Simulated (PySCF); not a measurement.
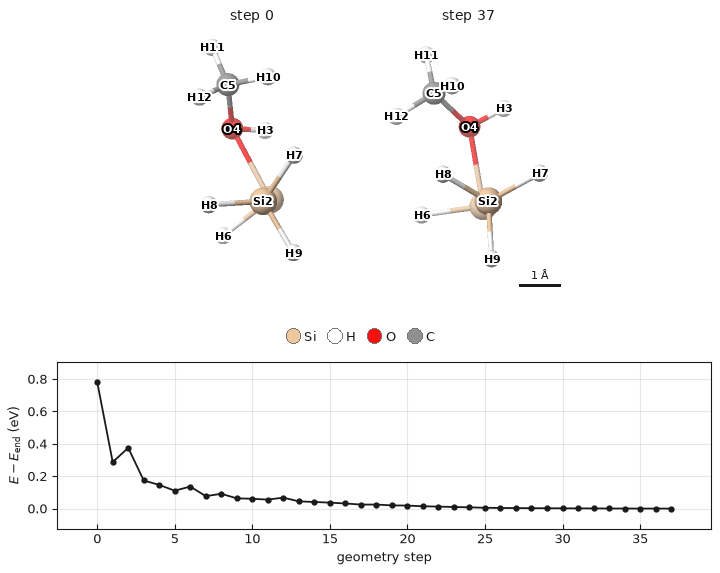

First and last geometry of a relaxation of CH8OSi2 (started from a transition state, displaced along its imaginary mode), with the history of the run. A ball-and-stick model, seen from a free direction.

Method: RKS PBE0-D4/def2-TZVP, density fitting in PySCF 2.14.0. 

### Read the history and describe the run.

It converged. The energy falls by 0.782 eV in 37 geometry steps. An H atom moves most after the best rigid fit: 1.00 Å. By element the largest moves are H 1.00 Å, O 0.53 Å, C 0.33 Å, Si 0.23 Å. Some distances before and after: H–Si 1.912 → 2.489 Å, H–O 0.876 → 0.963 Å, Si–Si 2.343 → 2.387 Å, O–Si 2.034 → 1.995 Å. Among the angles between lasting bonds that change: Si–O–H 69.5° → 109.6°, Si–Si–H 101.7° → 92.8°, Si–Si–O 104.0° → 96.3°.

| step | E − E(0), eV |
| --- | --- |
| 0 | 0.0000 |
| 1 | -0.4946 |
| 2 | -0.4066 |
| 3 | -0.6080 |
| 4 | -0.6357 |
| 5 | -0.6710 |
| 6 | -0.6455 |
| 7 | -0.7050 |
| 8 | -0.6903 |
| 9 | -0.7185 |
| 10 | -0.7210 |
| 11 | -0.7263 |
| 13 | -0.7370 |
| 14 | -0.7408 |
| 16 | -0.7501 |
| 17 | -0.7569 |
| 19 | -0.7620 |
| 20 | -0.7630 |
| 21 | -0.7675 |
| 23 | -0.7720 |
| 24 | -0.7739 |
| 26 | -0.7778 |
| 27 | -0.7787 |
| 28 | -0.7793 |
| 30 | -0.7801 |
| 31 | -0.7804 |
| 33 | -0.7811 |
| 34 | -0.7813 |
| 36 | -0.7816 |
| 37 | -0.7816 |

The PBE0-D4/def2-TZVP run behind this (12 atoms in its input) took 14 min on 4 threads of Intel Xeon at 2.5 GHz. The host was shared with other jobs.
